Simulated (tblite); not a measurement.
**C4H8Si: geometry relaxation (part 2 of 2)**

C4H8Si, SMILES [SiH3]CC1C=C1; GFN2-xTB geometry optimisation, gas phase (tblite 0.8.0). It belongs to a series of runs on one base structure; here: CH2 inserted into a Si-C bond.

Geometry of the input (Å):
```
Si 1.8573  0.1164  0.3164
C  0.3859  -0.0666  -0.7955
C  -0.8643  -0.5371  -0.1260
C  -1.5311  0.2311  0.9496
C  -2.1183  0.2921  -0.2472
H  3.0382  -0.3414  -0.4381
H  1.6945  -0.7577  1.4768
H  2.1131  1.4910  0.7731
H  0.6598  -0.8380  -1.5715
H  0.2210  0.8666  -1.3517
H  -1.0064  -1.6446  -0.1517
H  -1.5187  0.5029  2.0167
H  -2.9354  0.6858  -0.8685
```

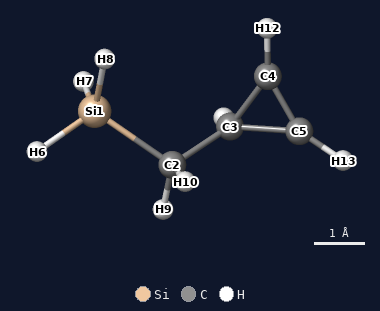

Figure 1. The geometry at step 56 of the log (ball-and-stick view, seen at a tilt; atoms are numbered from 1 in the order of the input).

Trajectory as extended XYZ, continued:
```
13
Properties=species:S:1:pos:R:3:forces:R:3 step=34 energy=-388.05414
Si    1.8590    0.0399    0.3308    0.0430  -0.0010   0.0180
C     0.3833   -0.0804   -0.8705    0.0240   0.0310   0.0770
C    -0.8695   -0.5395   -0.1503   -0.0140   0.0180   0.0380
C    -1.4871    0.3257    0.9073   -0.0110  -0.0140   0.0090
C    -2.1379    0.2532   -0.2162   -0.0210   0.0480   0.0030
H     3.1071   -0.2602   -0.3748   -0.0020   0.0180   0.0090
H     1.6726   -0.9097    1.4324    0.0290  -0.0050  -0.0470
H     1.9272    1.3936    0.8925   -0.0040  -0.0270  -0.0120
H     0.6033   -0.7664   -1.6882   -0.0030  -0.0270  -0.0290
H     0.1962    0.8972   -1.3174    0.0210   0.0220  -0.0360
H    -0.9229   -1.6193   -0.0318   -0.0260  -0.0370   0.0080
H    -1.3815    0.7089    1.8928   -0.0190   0.0030  -0.0220
H    -2.9542    0.5575   -0.8245   -0.0160  -0.0280  -0.0160
13
Properties=species:S:1:pos:R:3:forces:R:3 step=36 energy=-388.05511
Si    1.8596    0.0374    0.3313    0.0020  -0.0150  -0.0020
C     0.3854   -0.0796   -0.8709   -0.0190   0.0170   0.0090
C    -0.8662   -0.5374   -0.1465   -0.0240   0.0080  -0.0010
C    -1.4839    0.3341    0.9034   -0.0260  -0.0010   0.0200
C    -2.1388    0.2515   -0.2168   -0.0050   0.0190  -0.0110
H     3.1085   -0.2497   -0.3726    0.0410   0.0120  -0.0160
H     1.6706   -0.9254    1.4181    0.0320  -0.0300  -0.0140
H     1.9180    1.3820    0.9112   -0.0020   0.0060  -0.0060
H     0.5967   -0.7630   -1.6944    0.0240  -0.0370   0.0160
H     0.1983    0.8968   -1.3208    0.0170   0.0390  -0.0040
H    -0.9164   -1.6175   -0.0201   -0.0210  -0.0050   0.0070
H    -1.3747    0.7279    1.8833   -0.0200   0.0130   0.0140
H    -2.9615    0.5434   -0.8230    0.0020  -0.0260  -0.0110
13
Properties=species:S:1:pos:R:3:forces:R:3 step=38 energy=-388.05602
Si    1.8605    0.0360    0.3315   -0.0120  -0.0140  -0.0290
C     0.3859   -0.0772   -0.8705   -0.0250  -0.0170  -0.0590
C    -0.8653   -0.5348   -0.1427   -0.0040   0.0000  -0.0300
C    -1.4844    0.3410    0.9018   -0.0260   0.0110   0.0140
C    -2.1394    0.2522   -0.2178   -0.0010  -0.0240  -0.0050
H     3.1104   -0.2398   -0.3742    0.0480   0.0150  -0.0200
H     1.6707   -0.9414    1.4029    0.0360  -0.0470   0.0160
H     1.9134    1.3731    0.9278   -0.0020   0.0120  -0.0060
H     0.5943   -0.7646   -1.6948    0.0190   0.0090   0.0730
H     0.2020    0.8991   -1.3254    0.0060  -0.0050   0.0320
H    -0.9126   -1.6159   -0.0101   -0.0170   0.0500  -0.0020
H    -1.3727    0.7436    1.8773   -0.0230   0.0180   0.0330
H    -2.9673    0.5293   -0.8234    0.0010  -0.0080  -0.0160
13
Properties=species:S:1:pos:R:3:forces:R:3 step=41 energy=-388.05891
Si    1.8691    0.0312    0.3265    0.0060  -0.0150  -0.0190
C     0.3850   -0.0734   -0.8687    0.0280  -0.0290  -0.0170
C    -0.8681   -0.5238   -0.1364    0.0280   0.0250   0.0020
C    -1.4972    0.3552    0.9016    0.0080   0.0510  -0.0400
C    -2.1450    0.2550   -0.2218   -0.0260  -0.0600   0.0310
H     3.1297   -0.2108   -0.3824   -0.0420   0.0290   0.0020
H     1.6896   -0.9820    1.3680    0.0460  -0.0230   0.0060
H     1.9126    1.3536    0.9621   -0.0140  -0.0370  -0.0350
H     0.5886   -0.7738   -1.6829    0.0190   0.0190   0.0430
H     0.2163    0.9011   -1.3357   -0.0390  -0.0500   0.0640
H    -0.9157   -1.6036    0.0096    0.0200   0.0560  -0.0220
H    -1.3866    0.7753    1.8707   -0.0330  -0.0030   0.0080
H    -2.9827    0.4965   -0.8284   -0.0010   0.0370  -0.0220
13
Properties=species:S:1:pos:R:3:forces:R:3 step=43 energy=-388.06082
Si    1.8750    0.0249    0.3217    0.0100  -0.0170   0.0420
C     0.3856   -0.0740   -0.8678    0.0250   0.0080   0.0860
C    -0.8691   -0.5160   -0.1343    0.0010   0.0270   0.0470
C    -1.5044    0.3651    0.9001    0.0140   0.0450  -0.0560
C    -2.1517    0.2525   -0.2228   -0.0140  -0.0090   0.0200
H     3.1424   -0.1933   -0.3847   -0.0700   0.0200  -0.0080
H     1.7081   -1.0025    1.3547    0.0450   0.0050  -0.0300
H     1.9102    1.3410    0.9722   -0.0190  -0.0430  -0.0350
H     0.5865   -0.7773   -1.6754    0.0220  -0.0390  -0.0510
H     0.2206    0.8990   -1.3345   -0.0360   0.0040   0.0230
H    -0.9188   -1.5929    0.0168    0.0430  -0.0200  -0.0040
H    -1.3985    0.7895    1.8689   -0.0340  -0.0180  -0.0280
H    -2.9905    0.4846   -0.8326    0.0130   0.0360  -0.0060
13
Properties=species:S:1:pos:R:3:forces:R:3 step=45 energy=-388.06338
Si    1.8790    0.0117    0.3185   -0.0020  -0.0100   0.0770
C     0.3879   -0.0735   -0.8667   -0.0170   0.0180   0.0790
C    -0.8661   -0.5036   -0.1263   -0.0260  -0.0150   0.0350
C    -1.5070    0.3926    0.8910   -0.0040  -0.0070  -0.0320
C    -2.1613    0.2445   -0.2237    0.0290   0.0460  -0.0320
H     3.1508   -0.1590   -0.3880   -0.0420   0.0000  -0.0410
H     1.7295   -1.0477    1.3216    0.0450   0.0080  -0.0310
H     1.8930    1.3090    1.0019   -0.0200  -0.0100  -0.0070
H     0.5844   -0.7807   -1.6719   -0.0030  -0.0300  -0.0640
H     0.2227    0.8990   -1.3315   -0.0030   0.0360  -0.0130
H    -0.9078   -1.5779    0.0392    0.0400  -0.0570   0.0470
H    -1.4055    0.8288    1.8551   -0.0340  -0.0070  -0.0350
H    -3.0039    0.4574   -0.8370    0.0380   0.0270   0.0170
13
Properties=species:S:1:pos:R:3:forces:R:3 step=47 energy=-388.06580
Si    1.8824   -0.0043    0.3189   -0.0200   0.0000   0.0040
C     0.3891   -0.0712   -0.8621   -0.0240  -0.0070  -0.0440
C    -0.8630   -0.4896   -0.1120    0.0150  -0.0540  -0.0330
C    -1.5106    0.4312    0.8758    0.0160  -0.0570   0.0730
C    -2.1688    0.2391   -0.2279    0.0250   0.0040  -0.1240
H     3.1537   -0.1100   -0.3960   -0.0020  -0.0110  -0.0680
H     1.7574   -1.1122    1.2650    0.0440  -0.0400   0.0310
H     1.8686    1.2608    1.0513   -0.0220   0.0540   0.0470
H     0.5798   -0.7857   -1.6675   -0.0390   0.0460   0.0110
H     0.2286    0.9013   -1.3311    0.0150   0.0040   0.0050
H    -0.8862   -1.5613    0.0777   -0.0060  -0.0240   0.0910
H    -1.4155    0.8867    1.8297   -0.0240   0.0380   0.0180
H    -3.0198    0.4157   -0.8395    0.0210   0.0470  -0.0110
13
Properties=species:S:1:pos:R:3:forces:R:3 step=49 energy=-388.06763
Si    1.8823   -0.0132    0.3200   -0.0050   0.0130  -0.0210
C     0.3887   -0.0697   -0.8617    0.0010  -0.0180  -0.0630
C    -0.8601   -0.4842   -0.1051    0.0250  -0.0510  -0.0340
C    -1.5103    0.4507    0.8673   -0.0200  -0.0520   0.0540
C    -2.1696    0.2360   -0.2328    0.0380  -0.0160  -0.0480
H     3.1546   -0.0834   -0.4004   -0.0220  -0.0080  -0.0520
H     1.7699   -1.1506    1.2325    0.0500  -0.0290   0.0340
H     1.8505    1.2343    1.0840   -0.0190   0.0250   0.0380
H     0.5739   -0.7847   -1.6686   -0.0340   0.0500   0.0250
H     0.2326    0.9036   -1.3314    0.0040  -0.0050   0.0230
H    -0.8723   -1.5536    0.1047   -0.0260   0.0150   0.0800
H    -1.4160    0.9246    1.8134   -0.0270   0.0230  -0.0160
H    -3.0285    0.3907   -0.8396    0.0360   0.0530  -0.0200
13
Properties=species:S:1:pos:R:3:forces:R:3 step=51 energy=-388.07391
Si    1.8954   -0.0395    0.3202    0.0340  -0.0260  -0.0770
C     0.3896   -0.0710   -0.8499    0.0490   0.0070   0.0470
C    -0.8570   -0.4672   -0.0841    0.0120   0.0360   0.0800
C    -1.5317    0.4972    0.8452    0.0070  -0.0100   0.0120
C    -2.1725    0.2310   -0.2547   -0.0040  -0.0640   0.0740
H     3.1568    0.0035   -0.4301   -0.0830  -0.0080  -0.0020
H     1.8595   -1.2571    1.1393    0.0330   0.0730  -0.0090
H     1.8147    1.1542    1.1642   -0.0100  -0.0220   0.0440
H     0.5533   -0.7896   -1.6528    0.0140  -0.0380  -0.0720
H     0.2489    0.9020   -1.3229   -0.0210   0.0240   0.0340
H    -0.8505   -1.5218    0.1875   -0.0530  -0.0250   0.0130
H    -1.4673    1.0159    1.7703    0.0140   0.0070  -0.0210
H    -3.0436    0.3430   -0.8499    0.0070   0.0460  -0.1250
13
Properties=species:S:1:pos:R:3:forces:R:3 step=53 energy=-388.07770
Si    1.9043   -0.0544    0.3186    0.0200   0.0030  -0.0400
C     0.3931   -0.0752   -0.8401   -0.0360  -0.0200   0.0390
C    -0.8538   -0.4626   -0.0696   -0.0350   0.0290   0.0730
C    -1.5445    0.5120    0.8361   -0.0120   0.0130  -0.0270
C    -2.1731    0.2249   -0.2657   -0.0420  -0.0220   0.0780
H     3.1458    0.0409   -0.4519   -0.0050  -0.0040  -0.0280
H     1.9221   -1.2932    1.1067    0.0010   0.0860  -0.0200
H     1.7994    1.1182    1.1896    0.0040  -0.0340   0.0550
H     0.5454   -0.7933   -1.6474    0.0090  -0.0070  -0.0420
H     0.2505    0.9010   -1.3077    0.0100   0.0020   0.0310
H    -0.8458   -1.5102    0.2275   -0.0430  -0.0430  -0.0250
H    -1.5063    1.0462    1.7528    0.0540   0.0160   0.0170
H    -3.0415    0.3460   -0.8667    0.0760  -0.0190  -0.1120
13
Properties=species:S:1:pos:R:3:forces:R:3 step=56 energy=-388.08370
Si    1.9151   -0.0638    0.3099   -0.0010   0.0460   0.1000
C     0.3900   -0.0801   -0.8270   -0.0350  -0.0270  -0.0080
C    -0.8558   -0.4572   -0.0451   -0.0700  -0.0850  -0.0620
C    -1.5616    0.5295    0.8326   -0.0140   0.0210  -0.0100
C    -2.1822    0.2156   -0.2667    0.0380   0.0260  -0.0080
H     3.1358    0.0762   -0.4844    0.0160   0.0120  -0.0180
H     1.9778   -1.3192    1.0720   -0.0090   0.0970  -0.0460
H     1.7877    1.0786    1.2268    0.0400  -0.1010  -0.0280
H     0.5424   -0.7960   -1.6417   -0.0760   0.0480   0.0650
H     0.2544    0.8998   -1.2925   -0.0170  -0.0410   0.0470
H    -0.8506   -1.5046    0.2626   -0.0130   0.0500  -0.0230
H    -1.5323    1.0802    1.7407    0.0430   0.0050   0.0010
H    -3.0252    0.3417   -0.9050    0.0980  -0.0530  -0.0100
13
Properties=species:S:1:pos:R:3:forces:R:3 step=58 energy=-388.08731
Si    1.9169   -0.0584    0.3065    0.0400  -0.0220   0.0580
C     0.3837   -0.0851   -0.8188    0.0310   0.0050   0.0150
C    -0.8625   -0.4617   -0.0381   -0.0110  -0.0270  -0.0270
C    -1.5682    0.5327    0.8343    0.0030   0.0010  -0.0250
C    -2.1825    0.2150   -0.2674    0.0600   0.0290  -0.0130
H     3.1315    0.0841   -0.5019   -0.0300   0.0360   0.0160
H     1.9976   -1.3148    1.0592   -0.0080   0.0370  -0.0160
H     1.7888    1.0644    1.2433    0.0410  -0.0480  -0.0350
H     0.5336   -0.7941   -1.6381   -0.0610  -0.0030   0.0500
H     0.2583    0.8967   -1.2806   -0.0870   0.0000   0.0270
H    -0.8593   -1.5071    0.2726   -0.0090   0.0290  -0.0170
H    -1.5366    1.0896    1.7392    0.0260  -0.0120  -0.0220
H    -3.0056    0.3392   -0.9280    0.0050  -0.0250  -0.0110
13
Properties=species:S:1:pos:R:3:forces:R:3 step=60 energy=-388.08930
Si    1.9234   -0.0617    0.3063    0.0590  -0.0520  -0.0220
C     0.3826   -0.0893   -0.8078    0.0040   0.0210   0.0260
C    -0.8657   -0.4613   -0.0300    0.0270   0.0540   0.0430
C    -1.5757    0.5447    0.8282   -0.0040  -0.0270  -0.0380
C    -2.1807    0.2160   -0.2753    0.0230   0.0120  -0.0170
H     3.1240    0.1113   -0.5198   -0.0450   0.0390   0.0400
H     2.0338   -1.3292    1.0316   -0.0100  -0.0040   0.0070
H     1.7899    1.0354    1.2671    0.0370   0.0030  -0.0080
H     0.5200   -0.7977   -1.6275   -0.0080  -0.0320   0.0070
H     0.2570    0.8927   -1.2679   -0.0810   0.0240   0.0100
H    -0.8597   -1.5011    0.2941   -0.0350  -0.0110  -0.0150
H    -1.5566    1.1086    1.7291    0.0390  -0.0090  -0.0240
H    -2.9966    0.3320   -0.9459   -0.0060  -0.0170  -0.0100
13
Properties=species:S:1:pos:R:3:forces:R:3 step=62 energy=-388.09135
Si    1.9361   -0.0729    0.3042    0.0030  -0.0010  -0.0370
C     0.3822   -0.0911   -0.7930   -0.0180   0.0160   0.0050
C    -0.8668   -0.4540   -0.0145    0.0220   0.0450   0.0420
C    -1.5871    0.5658    0.8171   -0.0170  -0.0460  -0.0130
C    -2.1800    0.2174   -0.2871   -0.0040  -0.0150  -0.0060
H     3.1150    0.1570   -0.5379   -0.0270   0.0220   0.0480
H     2.0785   -1.3580    0.9900   -0.0040  -0.0190   0.0040
H     1.7931    0.9905    1.3014    0.0400   0.0020  -0.0110
H     0.5050   -0.8052   -1.6098    0.0270  -0.0200  -0.0210
H     0.2500    0.8891   -1.2555   -0.0250   0.0200   0.0080
H    -0.8591   -1.4901    0.3220   -0.0590   0.0040   0.0080
H    -1.5791    1.1389    1.7125    0.0370  -0.0010  -0.0400
H    -2.9921    0.3132   -0.9671    0.0240  -0.0060   0.0120
13
Properties=species:S:1:pos:R:3:forces:R:3 step=64 energy=-388.09231
Si    1.9389   -0.0771    0.3018   -0.0450   0.0320   0.0100
C     0.3811   -0.0895   -0.7903   -0.0030  -0.0040  -0.0130
C    -0.8658   -0.4508   -0.0091    0.0010  -0.0260  -0.0080
C    -1.5898    0.5698    0.8144   -0.0040  -0.0170   0.0200
C    -2.1792    0.2174   -0.2903   -0.0110  -0.0190   0.0070
H     3.1137    0.1696   -0.5366    0.0090   0.0130   0.0180
H     2.0827   -1.3652    0.9818    0.0020  -0.0200  -0.0080
H     1.7958    0.9788    1.3081    0.0380  -0.0040  -0.0150
H     0.5025   -0.8064   -1.6060    0.0170   0.0060  -0.0150
H     0.2437    0.8904   -1.2530    0.0050   0.0040   0.0100
H    -0.8624   -1.4879    0.3262   -0.0380   0.0220   0.0200
H    -1.5747    1.1472    1.7067    0.0120   0.0070  -0.0350
H    -2.9908    0.3041   -0.9714    0.0170   0.0070   0.0080
13
Properties=species:S:1:pos:R:3:forces:R:3 step=66 energy=-388.09296
Si    1.9342   -0.0773    0.3012    0.0050   0.0010   0.0360
C     0.3796   -0.0888   -0.7940    0.0030  -0.0170  -0.0050
C    -0.8647   -0.4528   -0.0097   -0.0190  -0.0300  -0.0100
C    -1.5868    0.5684    0.8143    0.0040   0.0010  -0.0110
C    -2.1784    0.2147   -0.2888   -0.0010  -0.0090   0.0260
H     3.1154    0.1713   -0.5297   -0.0110   0.0050   0.0220
H     2.0750   -1.3676    0.9829   -0.0020   0.0170  -0.0320
H     1.7941    0.9769    1.3102    0.0280  -0.0070  -0.0210
H     0.5021   -0.8027   -1.6127    0.0100   0.0170   0.0000
H     0.2402    0.8934   -1.2515    0.0020  -0.0060   0.0050
H    -0.8645   -1.4883    0.3293   -0.0050   0.0080   0.0060
H    -1.5611    1.1538    1.7005   -0.0050   0.0090  -0.0130
H    -2.9895    0.2996   -0.9696   -0.0090   0.0110  -0.0020
13
Properties=species:S:1:pos:R:3:forces:R:3 step=68 energy=-388.09334
Si    1.9331   -0.0784    0.3023    0.0240  -0.0210   0.0030
C     0.3786   -0.0901   -0.7935   -0.0090  -0.0070   0.0100
C    -0.8649   -0.4545   -0.0084   -0.0200   0.0040   0.0020
C    -1.5854    0.5714    0.8114   -0.0090   0.0030  -0.0250
C    -2.1785    0.2125   -0.2892   -0.0060  -0.0110   0.0100
H     3.1127    0.1817   -0.5279   -0.0150  -0.0010   0.0220
H     2.0783   -1.3738    0.9733   -0.0010   0.0180  -0.0300
H     1.7973    0.9674    1.3185    0.0130   0.0110  -0.0050
H     0.4994   -0.8016   -1.6141    0.0210   0.0110  -0.0040
H     0.2365    0.8935   -1.2475    0.0110  -0.0110   0.0000
H    -0.8653   -1.4865    0.3378    0.0040  -0.0220   0.0020
H    -1.5580    1.1640    1.6920   -0.0040   0.0140   0.0070
H    -2.9881    0.2949   -0.9723   -0.0080   0.0110   0.0080
13
Properties=species:S:1:pos:R:3:forces:R:3 step=71 energy=-388.09403
Si    1.9382   -0.0854    0.3025    0.0050  -0.0010  -0.0160
C     0.3766   -0.0939   -0.7848    0.0010   0.0080   0.0090
C    -0.8689   -0.4528    0.0006    0.0010   0.0150   0.0020
C    -1.5925    0.5855    0.8022   -0.0200  -0.0070  -0.0040
C    -2.1831    0.2082   -0.2934    0.0000  -0.0070  -0.0040
H     3.1065    0.2159   -0.5285    0.0000  -0.0110   0.0020
H     2.1061   -1.3964    0.9342    0.0000   0.0080  -0.0090
H     1.8084    0.9389    1.3408   -0.0080   0.0010   0.0060
H     0.4971   -0.8034   -1.6072    0.0100  -0.0070   0.0010
H     0.2373    0.8895   -1.2398    0.0060   0.0000   0.0050
H    -0.8673   -1.4803    0.3614   -0.0010  -0.0040  -0.0010
H    -1.5725    1.1913    1.6745    0.0060   0.0040  -0.0030
H    -2.9904    0.2832   -0.9804   -0.0010   0.0020   0.0100
13
Properties=species:S:1:pos:R:3:forces:R:3 step=73 energy=-388.09411
Si    1.9393   -0.0860    0.3018    0.0010   0.0070   0.0050
C     0.3767   -0.0937   -0.7835    0.0050   0.0010  -0.0010
C    -0.8694   -0.4516    0.0017    0.0030  -0.0020  -0.0020
C    -1.5950    0.5864    0.8021   -0.0050  -0.0070   0.0020
C    -2.1838    0.2080   -0.2940   -0.0010  -0.0030   0.0020
H     3.1070    0.2171   -0.5284    0.0040  -0.0090  -0.0030
H     2.1090   -1.3982    0.9303   -0.0010   0.0080  -0.0060
H     1.8080    0.9378    1.3413   -0.0050  -0.0090   0.0000
H     0.4983   -0.8039   -1.6055    0.0000  -0.0040   0.0060
H     0.2395    0.8893   -1.2395   -0.0020   0.0040   0.0050
H    -0.8680   -1.4798    0.3621    0.0000   0.0120  -0.0010
H    -1.5746    1.1930    1.6742    0.0020   0.0000  -0.0100
H    -2.9915    0.2821   -0.9803   -0.0040   0.0010   0.0030
13
Properties=species:S:1:pos:R:3:forces:R:3 step=75 energy=-388.09416
Si    1.9393   -0.0860    0.3018    0.0080   0.0100   0.0080
C     0.3772   -0.0931   -0.7834   -0.0020  -0.0020  -0.0030
C    -0.8690   -0.4508    0.0018   -0.0010  -0.0090   0.0010
C    -1.5957    0.5867    0.8020    0.0040  -0.0020  -0.0050
C    -2.1841    0.2074   -0.2941    0.0030  -0.0010   0.0100
H     3.1078    0.2166   -0.5282   -0.0010  -0.0060   0.0010
H     2.1085   -1.3993    0.9275    0.0010   0.0050  -0.0010
H     1.8057    0.9363    1.3427    0.0000  -0.0120  -0.0040
H     0.4988   -0.8040   -1.6049   -0.0020   0.0030   0.0050
H     0.2404    0.8900   -1.2391   -0.0030   0.0040   0.0000
H    -0.8672   -1.4788    0.3629    0.0020   0.0120  -0.0020
H    -1.5733    1.1953    1.6726   -0.0020  -0.0020  -0.0080
H    -2.9928    0.2802   -0.9792   -0.0060   0.0010  -0.0020
13
Properties=species:S:1:pos:R:3:forces:R:3 step=77 energy=-388.09421
Si    1.9402   -0.0869    0.3018    0.0050   0.0060  -0.0020
C     0.3773   -0.0931   -0.7824   -0.0050   0.0020  -0.0010
C    -0.8688   -0.4500    0.0031   -0.0030  -0.0020   0.0030
C    -1.5964    0.5893    0.7998    0.0030   0.0020  -0.0090
C    -2.1849    0.2059   -0.2948    0.0040  -0.0010   0.0080
H     3.1073    0.2218   -0.5281   -0.0040  -0.0050   0.0050
H     2.1118   -1.4036    0.9189    0.0030  -0.0010   0.0040
H     1.8046    0.9283    1.3490    0.0010  -0.0070  -0.0020
H     0.4982   -0.8042   -1.6036    0.0000   0.0050   0.0000
H     0.2400    0.8904   -1.2373    0.0000   0.0020  -0.0050
H    -0.8655   -1.4762    0.3681    0.0000   0.0020  -0.0010
H    -1.5734    1.2026    1.6669   -0.0040  -0.0010  -0.0010
H    -2.9946    0.2763   -0.9793    0.0000  -0.0020   0.0010
```

Results in brief:

| quantity | value |
| --- | --- |
| outcome | converged |
| total energy | −388.0942 eV |
| hardware | 1 CPU thread, shared host |
| peak memory | 0.18 GiB |

Timing: the GFN2-xTB geometry optimisation behind this (13 atoms in its input) took 0.29 s of wall time on one thread of Arm Neoverse V2. The machine was shared with other jobs.
